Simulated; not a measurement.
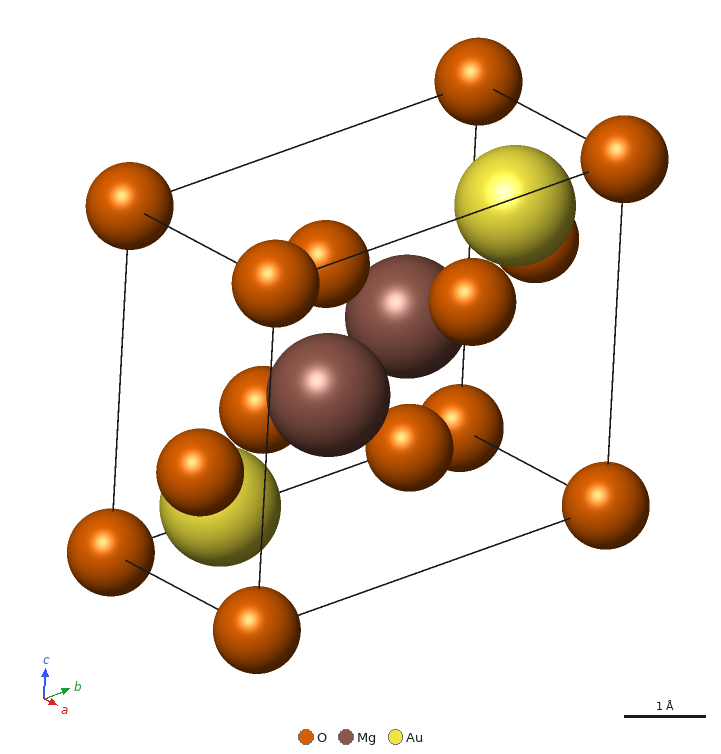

The figure gives a spheres-only picture of the atoms, viewed slightly off an axis. The edges of the simulation cell are marked.

```yaml
crystal:
  lattice:
    - [3.29574, 4.20473, 0.00000]
    - [3.29574, -4.20473, 0.00000]
    - [1.11433, 0.00000, -4.44290]
  atoms:
    - { symbol: O, position: [0.00000, 0.00000, 0.00000] }
    - { symbol: O, position: [0.38800, 0.07800, 0.29000] }
    - { symbol: O, position: [0.92200, 0.61200, 0.71000] }
    - { symbol: O, position: [0.61200, 0.92200, 0.71000] }
    - { symbol: O, position: [0.07800, 0.38800, 0.29000] }
    - { symbol: Mg, position: [0.30600, 0.69400, 0.50000] }
    - { symbol: Mg, position: [0.69400, 0.30600, 0.50000] }
    - { symbol: Au, position: [0.21700, 0.21700, 0.10500] }
    - { symbol: Au, position: [0.78300, 0.78300, 0.89500] }
    - { symbol: O, position: [0.40500, 0.40500, 0.77800] }
    - { symbol: O, position: [0.59500, 0.59500, 0.22200] }
```

Level of theory and settings: unnamed code, DFT, PAW plane waves, r2SCAN, a cutoff energy of 500 eV, k-grid 5×5×6, Fermi-Dirac smearing of 0.017 eV, no spin polarisation. The pressure of the cell is 111 GPa.

How charged are the atoms, by the Bader scheme?

Answer. Mg +1.76 e; Au +1.97 e; O -1.15 to -0.83 e.

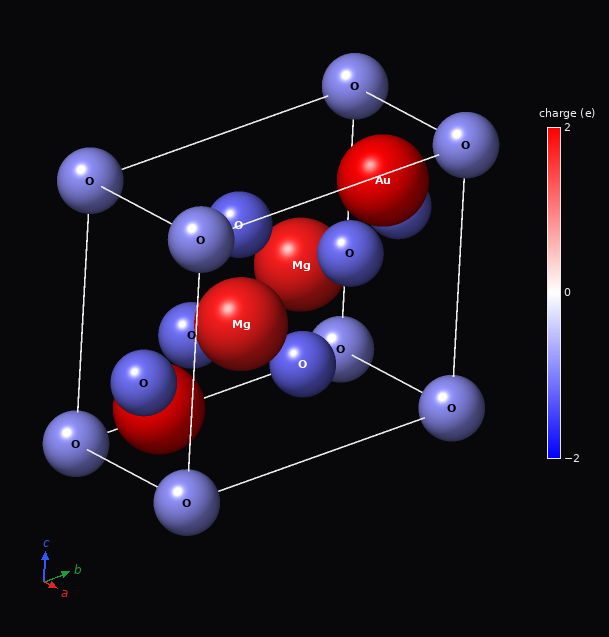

The atoms coloured by those charges.

The picture shows a generated cell, made by putting these elements into a known structure type (the compound may or may not exist in this form); the geometry isn't optimised. It was run through an electronic-structure code as a DFT input.

At this level of theory the cell isn't at rest (compressed, at 111 GPa and force components up to 19.0 eV/Å), so its distances can differ from those at equilibrium, the more so the softer the solid.

Time and hardware: the run behind this (11 atoms in its input) took 2.5 min of wall time on one thread (processor not recorded). The program was a development build.
